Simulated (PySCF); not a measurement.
# NbCl₆−: NMR shieldings

Aim: compute the NMR shieldings of NbCl₆− (`[Cl][Nb-]([Cl])([Cl])([Cl])([Cl])[Cl]`).

Programs: PySCF 2.14.0, with routines of our own; each step states its level. All values are computed. Atoms count from 0.

3 further runs of the same task are left out: 3 for a basis unfit for spin-orbit shieldings.

## 1. The system as given

7 atoms, charge -1, multiplicity 1; geometry from: GFN2-xTB.

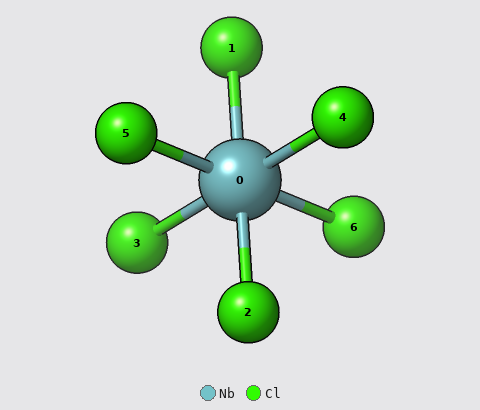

The starting geometry (niobium teal, chlorine green); sticks join atoms by distance alone.

## 2. NMR shieldings: PBE0/x2c-SVPall-2c Nb:us-x2c-SVPall-2c, spin-free

Job settings and geometry (Å):

```
{"job": {"xc": "PBE0", "basis": {"default": "x2c-SVPall-2c", "Nb": "us-x2c-SVPall-2c"}, "rel": "sf", "kind": "hnmr"}, "charge": -1, "multiplicity": 1}
Nb    -0.000160    -0.000060    -0.000190
Cl    -0.016010    -0.008670     2.377290
Cl     0.016150     0.008820    -2.377170
Cl     2.377240     0.004400     0.015940
Cl    -2.377310    -0.004270    -0.015910
Cl    -0.004170     2.377290     0.008830
Cl     0.004260    -2.377510    -0.008780
```

Level: PBE0/x2c-SVPall-2c Nb:us-x2c-SVPall-2c GIAO NMR shielding, spin-free X2C, Gaussian nuclei, gas phase.

The run is started by

```sh
$ OMP_NUM_THREADS=1 python heavy_run.py task.json out
```

One launch serves the whole session: the jobs run in the order shown.

Output:

```text
spin-free SCF
coarse grid: 46072 points
cycle   1  E = -6587.1814467552  dE =  1.204e-01  |g| = 6.410e-01  |ddm| = 4.659e+00
cycle   2  E = -6586.1862231165  dE =  9.952e-01  |g| = 2.419e+00  |ddm| = 2.141e+00
cycle   3  E = -6587.2697824526  dE = -1.084e+00  |g| = 2.141e-01  |ddm| = 1.637e+00
cycle   4  E = -6587.2764519791  dE = -6.670e-03  |g| = 8.932e-02  |ddm| = 2.710e-01
cycle   5  E = -6587.2783262823  dE = -1.874e-03  |g| = 1.354e-02  |ddm| = 8.898e-02
cycle   6  E = -6587.2783698552  dE = -4.357e-05  |g| = 1.707e-03  |ddm| = 1.397e-02
cycle   7  E = -6587.2783700901  dE = -2.349e-07  |g| = 6.391e-04  |ddm| = 1.188e-03
final grid: 84880 points
cycle   8  E = -6587.2778160998  dE =  8.494e-07  |g| = 2.140e-03  |ddm| = 3.049e-03
cycle   9  E = -6587.2778060896  dE =  1.001e-05  |g| = 6.963e-03  |ddm| = 7.876e-03
cycle  10  E = -6587.2778171698  dE = -1.108e-05  |g| = 7.606e-05  |ddm| = 5.950e-03
cycle  11  E = -6587.2778171710  dE = -1.232e-09  |g| = 1.930e-05  |ddm| = 9.369e-05
converged SCF energy = -6587.2778171710
check of the scalar solution
cycle   1  E = -6587.2778171710  dE = -6.587e+03  |FDS-SDF| = 1.930e-05
cycle   2  E = -6587.2778171710  dE = -7.276e-12  |FDS-SDF| = 2.169e-05
converged, E = -6587.2778171710

Field gradients (au) and densities at the nuclei (bohr^-3)
atom        Vxx        Vyy        Vzz        centre      nuclear mean
  0 Nb    -0.0001    -0.0006     0.0007      67756.876      67712.273
  1 Cl    -0.5289    -0.5291     1.0580       3055.962       3055.921
  2 Cl    -0.5283    -0.5285     1.0568       3055.962       3055.921
  3 Cl    -0.5289    -0.5291     1.0580       3055.962       3055.921
  4 Cl    -0.5284    -0.5286     1.0570       3055.962       3055.921
  5 Cl    -0.5289    -0.5291     1.0580       3055.962       3055.921
  6 Cl    -0.5288    -0.5289     1.0577       3055.962       3055.921
without picture change
  0 Nb                           0.0008                    105671.174

Core orbital energies (eV)
atom   shell        mean    spread
  0 Nb 1s       -18856.595   0.000
  0 Nb 2s        -2658.056   0.000
  0 Nb 3s         -452.990   0.000
  0 Nb 4s          -63.324   0.000
  0 Nb 2p        -2372.729   0.000
  0 Nb 3p         -358.798   0.000
  0 Nb 4p          -37.876   0.000
  0 Nb 3d         -204.811   0.002
  1 Cl 1s        -2770.861   0.000
  1 Cl 2s         -256.355   0.000
  1 Cl 3s          -18.683   0.000
  1 Cl 2p         -192.991   0.087
  2 Cl 1s        -2770.863   0.000
  2 Cl 2s         -256.358   0.000
  2 Cl 3s          -18.686   0.000
  2 Cl 2p         -192.994   0.087
  3 Cl 1s        -2770.861   0.000
  3 Cl 2s         -256.356   0.000
  3 Cl 3s          -18.683   0.000
  3 Cl 2p         -192.992   0.087
  4 Cl 1s        -2770.863   0.000
  4 Cl 2s         -256.358   0.000
  4 Cl 3s          -18.685   0.000
  4 Cl 2p         -192.994   0.087
  5 Cl 1s        -2770.862   0.000
  5 Cl 2s         -256.356   0.000
  5 Cl 3s          -18.684   0.000
  5 Cl 2p         -192.992   0.087
  6 Cl 1s        -2770.862   0.000
  6 Cl 2s         -256.356   0.000
  6 Cl 3s          -18.684   0.000
  6 Cl 2p         -192.992   0.087

Shielding tensors (ppm)
atom      isotropic    diamagn.    paramagn.     s11        s22        s33       span
  0 Nb     -624.44     3888.21    -4512.65    -624.49    -624.44    -624.38       0.10
  1 Cl      277.69     1149.66     -871.98     105.55     105.66     621.85     516.30
  2 Cl      277.53     1149.66     -872.13     105.26     105.40     621.93     516.67
  3 Cl      277.65     1149.66     -872.01     105.49     105.67     621.80     516.31
  4 Cl      277.60     1149.66     -872.07     105.34     105.46     621.99     516.65
  5 Cl      277.64     1149.66     -872.03     105.51     105.60     621.80     516.28
  6 Cl      277.70     1149.66     -871.96     105.51     105.58     622.01     516.50
```

Wall time 81 s (1 thread of Intel Xeon Platinum 8375C at 2.90GHz, shared host); peak memory 1.2 GiB.

## 3. NMR shieldings: PBE0/x2c-SVPall-2c Nb:us-x2c-SVPall-2c in water, spin-free

Job settings and geometry (Å):

```
{"job": {"xc": "PBE0", "basis": {"default": "x2c-SVPall-2c", "Nb": "us-x2c-SVPall-2c"}, "rel": "sf", "solvent": "water", "kind": "hnmr"}, "charge": -1, "multiplicity": 1}
Nb    -0.000160    -0.000060    -0.000190
Cl    -0.016010    -0.008670     2.377290
Cl     0.016150     0.008820    -2.377170
Cl     2.377240     0.004400     0.015940
Cl    -2.377310    -0.004270    -0.015910
Cl    -0.004170     2.377290     0.008830
Cl     0.004260    -2.377510    -0.008780
```

With the program's defaults for keys left out, this is: PBE0/x2c-SVPall-2c Nb:us-x2c-SVPall-2c GIAO NMR shielding, spin-free X2C, Gaussian nuclei, IEF-PCM water.

Output:

```text
spin-free SCF
coarse grid: 46072 points
cycle   1  E = -6587.2467589352  dE =  5.636e-02  |g| = 6.541e-01  |ddm| = 4.655e+00
cycle   2  E = -6586.1130649721  dE =  1.134e+00  |g| = 2.568e+00  |ddm| = 2.271e+00
cycle   3  E = -6587.3419699825  dE = -1.229e+00  |g| = 1.968e-01  |ddm| = 1.700e+00
cycle   4  E = -6587.3472840649  dE = -5.314e-03  |g| = 7.586e-02  |ddm| = 2.433e-01
cycle   5  E = -6587.3486111668  dE = -1.327e-03  |g| = 1.029e-02  |ddm| = 7.402e-02
cycle   6  E = -6587.3486373059  dE = -2.614e-05  |g| = 1.541e-03  |ddm| = 1.103e-02
cycle   7  E = -6587.3486375169  dE = -2.110e-07  |g| = 7.001e-04  |ddm| = 1.414e-03
final grid: 84880 points
cycle   8  E = -6587.3480819611  dE =  1.028e-06  |g| = 2.308e-03  |ddm| = 3.306e-03
cycle   9  E = -6587.3480709332  dE =  1.103e-05  |g| = 7.294e-03  |ddm| = 8.476e-03
cycle  10  E = -6587.3480832334  dE = -1.230e-05  |g| = 9.918e-05  |ddm| = 6.320e-03
cycle  11  E = -6587.3480832358  dE = -2.438e-09  |g| = 1.105e-05  |ddm| = 1.115e-04
converged SCF energy = -6587.3480832358
check of the scalar solution
cycle   1  E = -6587.3480832358  dE = -6.587e+03  |FDS-SDF| = 1.105e-05
cycle   2  E = -6587.3480832357  dE =  5.275e-11  |FDS-SDF| = 2.028e-05
converged, E = -6587.3480832357

Field gradients (au) and densities at the nuclei (bohr^-3)
atom        Vxx        Vyy        Vzz        centre      nuclear mean
  0 Nb    -0.0002    -0.0006     0.0008      67756.893      67712.290
  1 Cl    -0.5156    -0.5158     1.0314       3055.981       3055.940
  2 Cl    -0.5150    -0.5152     1.0302       3055.982       3055.941
  3 Cl    -0.5156    -0.5159     1.0314       3055.981       3055.940
  4 Cl    -0.5152    -0.5153     1.0305       3055.982       3055.941
  5 Cl    -0.5157    -0.5158     1.0314       3055.981       3055.940
  6 Cl    -0.5155    -0.5156     1.0312       3055.981       3055.940
without picture change
  0 Nb                           0.0008                    105671.200

Core orbital energies (eV)
atom   shell        mean    spread
  0 Nb 1s       -18860.424   0.000
  0 Nb 2s        -2661.886   0.000
  0 Nb 3s         -456.823   0.000
  0 Nb 4s          -67.164   0.000
  0 Nb 2p        -2376.559   0.000
  0 Nb 3p         -362.630   0.000
  0 Nb 4p          -41.719   0.000
  0 Nb 3d         -208.642   0.002
  1 Cl 1s        -2774.721   0.000
  1 Cl 2s         -260.214   0.000
  1 Cl 3s          -22.542   0.000
  1 Cl 2p         -196.850   0.084
  2 Cl 1s        -2774.724   0.000
  2 Cl 2s         -260.217   0.000
  2 Cl 3s          -22.546   0.000
  2 Cl 2p         -196.853   0.084
  3 Cl 1s        -2774.721   0.000
  3 Cl 2s         -260.215   0.000
  3 Cl 3s          -22.543   0.000
  3 Cl 2p         -196.851   0.084
  4 Cl 1s        -2774.723   0.000
  4 Cl 2s         -260.217   0.000
  4 Cl 3s          -22.545   0.000
  4 Cl 2p         -196.852   0.084
  5 Cl 1s        -2774.722   0.000
  5 Cl 2s         -260.215   0.000
  5 Cl 3s          -22.543   0.000
  5 Cl 2p         -196.851   0.084
  6 Cl 1s        -2774.722   0.000
  6 Cl 2s         -260.215   0.000
  6 Cl 3s          -22.543   0.000
  6 Cl 2p         -196.851   0.084

Shielding tensors (ppm)
atom      isotropic    diamagn.    paramagn.     s11        s22        s33       span
  0 Nb     -643.75     3888.60    -4532.35    -643.80    -643.75    -643.72       0.08
  1 Cl      279.77     1149.58     -869.81     110.02     110.14     619.15     509.13
  2 Cl      279.28     1149.58     -870.30     109.29     109.44     619.10     509.81
  3 Cl      279.69     1149.58     -869.89     109.89     110.09     619.08     509.19
  4 Cl      279.41     1149.58     -870.17     109.45     109.58     619.19     509.73
  5 Cl      279.58     1149.58     -870.00     109.80     109.89     619.04     509.24
  6 Cl      279.63     1149.58     -869.95     109.78     109.86     619.25     509.47
```

Run time: 85 s. Hardware: 1 thread of Intel Xeon Platinum 8375C at 2.90GHz, shared host; peak memory 1.2 GiB.

## 4. NMR shieldings: PBE0/x2c-SVPall-2c Nb:us-x2c-SVPall-2c in dichloromethane, spin-free

Job settings and geometry (Å):

```
{"job": {"xc": "PBE0", "basis": {"default": "x2c-SVPall-2c", "Nb": "us-x2c-SVPall-2c"}, "rel": "sf", "solvent": "dichloromethane", "kind": "hnmr"}, "charge": -1, "multiplicity": 1}
Nb    -0.000160    -0.000060    -0.000190
Cl    -0.016010    -0.008670     2.377290
Cl     0.016150     0.008820    -2.377170
Cl     2.377240     0.004400     0.015940
Cl    -2.377310    -0.004270    -0.015910
Cl    -0.004170     2.377290     0.008830
Cl     0.004260    -2.377510    -0.008780
```

With the program's defaults for keys left out, this is: PBE0/x2c-SVPall-2c Nb:us-x2c-SVPall-2c GIAO NMR shielding, spin-free X2C, Gaussian nuclei, IEF-PCM dichloromethane.

Output:

```text
spin-free SCF
coarse grid: 46072 points
cycle   1  E = -6587.2405533985  dE =  6.239e-02  |g| = 6.514e-01  |ddm| = 4.656e+00
cycle   2  E = -6586.1318237700  dE =  1.109e+00  |g| = 2.541e+00  |ddm| = 2.246e+00
cycle   3  E = -6587.3344682451  dE = -1.203e+00  |g| = 1.984e-01  |ddm| = 1.688e+00
cycle   4  E = -6587.3398834797  dE = -5.415e-03  |g| = 7.811e-02  |ddm| = 2.469e-01
cycle   5  E = -6587.3412971558  dE = -1.414e-03  |g| = 1.099e-02  |ddm| = 7.675e-02
cycle   6  E = -6587.3413270358  dE = -2.988e-05  |g| = 1.577e-03  |ddm| = 1.168e-02
cycle   7  E = -6587.3413272406  dE = -2.049e-07  |g| = 6.860e-04  |ddm| = 1.359e-03
final grid: 84880 points
cycle   8  E = -6587.3407719718  dE =  9.874e-07  |g| = 2.271e-03  |ddm| = 3.246e-03
cycle   9  E = -6587.3407611794  dE =  1.079e-05  |g| = 7.218e-03  |ddm| = 8.341e-03
cycle  10  E = -6587.3407731978  dE = -1.202e-05  |g| = 9.276e-05  |ddm| = 6.236e-03
cycle  11  E = -6587.3407732000  dE = -2.124e-09  |g| = 1.096e-05  |ddm| = 1.047e-04
converged SCF energy = -6587.3407732000
check of the scalar solution
cycle   1  E = -6587.3407732000  dE = -6.587e+03  |FDS-SDF| = 1.096e-05
cycle   2  E = -6587.3407731999  dE =  5.184e-11  |FDS-SDF| = 1.799e-05
converged, E = -6587.3407731999

Field gradients (au) and densities at the nuclei (bohr^-3)
atom        Vxx        Vyy        Vzz        centre      nuclear mean
  0 Nb    -0.0001    -0.0006     0.0008      67756.889      67712.286
  1 Cl    -0.5180    -0.5181     1.0361       3055.978       3055.937
  2 Cl    -0.5174    -0.5175     1.0349       3055.978       3055.937
  3 Cl    -0.5179    -0.5182     1.0361       3055.978       3055.937
  4 Cl    -0.5175    -0.5176     1.0351       3055.978       3055.937
  5 Cl    -0.5180    -0.5181     1.0361       3055.978       3055.937
  6 Cl    -0.5179    -0.5180     1.0358       3055.978       3055.937
without picture change
  0 Nb                           0.0008                    105671.195

Core orbital energies (eV)
atom   shell        mean    spread
  0 Nb 1s       -18860.028   0.000
  0 Nb 2s        -2661.490   0.000
  0 Nb 3s         -456.426   0.000
  0 Nb 4s          -66.766   0.000
  0 Nb 2p        -2376.163   0.000
  0 Nb 3p         -362.233   0.000
  0 Nb 4p          -41.320   0.000
  0 Nb 3d         -208.246   0.002
  1 Cl 1s        -2774.319   0.000
  1 Cl 2s         -259.813   0.000
  1 Cl 3s          -22.141   0.000
  1 Cl 2p         -196.449   0.085
  2 Cl 1s        -2774.322   0.000
  2 Cl 2s         -259.816   0.000
  2 Cl 3s          -22.144   0.000
  2 Cl 2p         -196.452   0.085
  3 Cl 1s        -2774.320   0.000
  3 Cl 2s         -259.813   0.000
  3 Cl 3s          -22.141   0.000
  3 Cl 2p         -196.449   0.085
  4 Cl 1s        -2774.321   0.000
  4 Cl 2s         -259.815   0.000
  4 Cl 3s          -22.143   0.000
  4 Cl 2p         -196.451   0.085
  5 Cl 1s        -2774.320   0.000
  5 Cl 2s         -259.814   0.000
  5 Cl 3s          -22.142   0.000
  5 Cl 2p         -196.450   0.085
  6 Cl 1s        -2774.320   0.000
  6 Cl 2s         -259.814   0.000
  6 Cl 3s          -22.142   0.000
  6 Cl 2p         -196.450   0.085

Shielding tensors (ppm)
atom      isotropic    diamagn.    paramagn.     s11        s22        s33       span
  0 Nb     -640.44     3888.53    -4528.96    -640.48    -640.44    -640.39       0.09
  1 Cl      279.64     1149.59     -869.95     109.50     109.63     619.79     510.28
  2 Cl      279.21     1149.59     -870.38     108.86     109.01     619.76     510.90
  3 Cl      279.56     1149.59     -870.03     109.39     109.58     619.72     510.33
  4 Cl      279.32     1149.59     -870.27     109.00     109.13     619.84     510.84
  5 Cl      279.46     1149.59     -870.13     109.31     109.40     619.68     510.37
  6 Cl      279.52     1149.59     -870.07     109.30     109.37     619.90     510.60
```

Run time: 87 s. Hardware: 1 thread of Intel Xeon Platinum 8375C at 2.90GHz, shared host; peak memory 1.2 GiB.

## 5. Shieldings side by side

```csv
run,Nb0,Cl1,Cl3,Cl5,Cl6,Cl4,Cl2,time
"step 2, PBE0/x2c-SVPall-2c Nb:us-x2c-SVPall-2c, spin-free",-624.4,277.7,277.7,277.6,277.7,277.6,277.5,81 s
"step 3, PBE0/x2c-SVPall-2c Nb:us-x2c-SVPall-2c in water, spin-free",-643.8,279.8,279.7,279.6,279.6,279.4,279.3,85 s
"step 4, PBE0/x2c-SVPall-2c Nb:us-x2c-SVPall-2c in dichloromethane, spin-free",-640.4,279.6,279.6,279.5,279.5,279.3,279.2,87 s
```

## 6. Outcome

```
                                                                                 quantity                                                                             value
                   shieldings (step 2, PBE0/x2c-SVPall-2c Nb:us-x2c-SVPall-2c, spin-free)  Nb0 -624.4, Cl1 277.7, Cl2 277.5, Cl3 277.7, Cl4 277.6, Cl5 277.6, Cl6 277.7 ppm
          shieldings (step 3, PBE0/x2c-SVPall-2c Nb:us-x2c-SVPall-2c in water, spin-free)  Nb0 -643.8, Cl1 279.8, Cl2 279.3, Cl3 279.7, Cl4 279.4, Cl5 279.6, Cl6 279.6 ppm
shieldings (step 4, PBE0/x2c-SVPall-2c Nb:us-x2c-SVPall-2c in dichloromethane, spin-free)  Nb0 -640.4, Cl1 279.6, Cl2 279.2, Cl3 279.6, Cl4 279.3, Cl5 279.5, Cl6 279.5 ppm
```

In words: A continuum can't give the shift that close solvent molecules cause at an ion. Nb0 moves most between the runs, by 19 ppm; the labels say what changes from run to run. No run holds spin-orbit coupling, which is large for shieldings at and beside heavy atoms. The geometry comes from tight binding, which is rough for metal atoms, and these values hang on it.
